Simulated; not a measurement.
# Layer-resolved density of states of I/Pd(100)

The density of states of I/Pd(100), projected onto the atoms of each layer (PBE, 6 × 6 k-points in the plane). Symbols along the top name the layers, the dashed line is the Fermi level. The brightest or darkest 1 % of values share one colour.

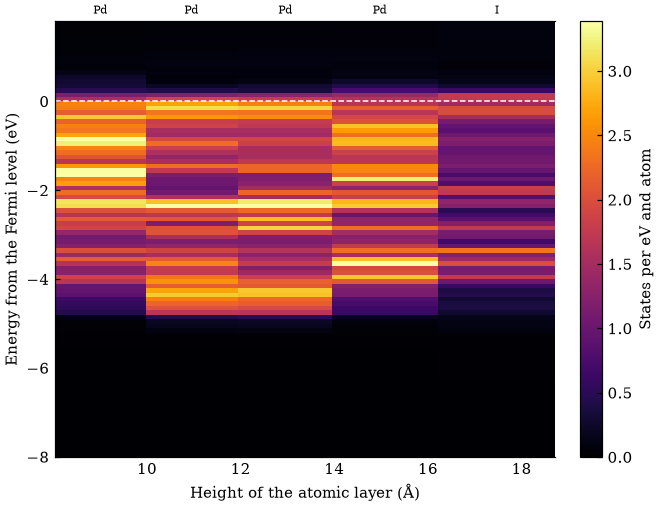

Within 1 eV of the Fermi level the Pd layer at 9.0 Å has the most states, 1.54 per eV and atom, and the I layer at 17.5 Å the fewest, 0.91. There is one I atom to 15.1 Å² of surface. I sits on the upper face alone, on top of metal atoms; whether it would rather sit elsewhere isn't told here. The lower face is bare. Only some of the empty bands were computed, so the map stops below the last of them and may lack states near its top. Spin–orbit coupling is left out.

Run time: 4.8 min on 4 threads of Arm Neoverse V1, shared host (relaxation of atoms and DOS, PBE, Pd8I, 18 atoms, k-mesh 6×6×1, cutoff 420 eV).
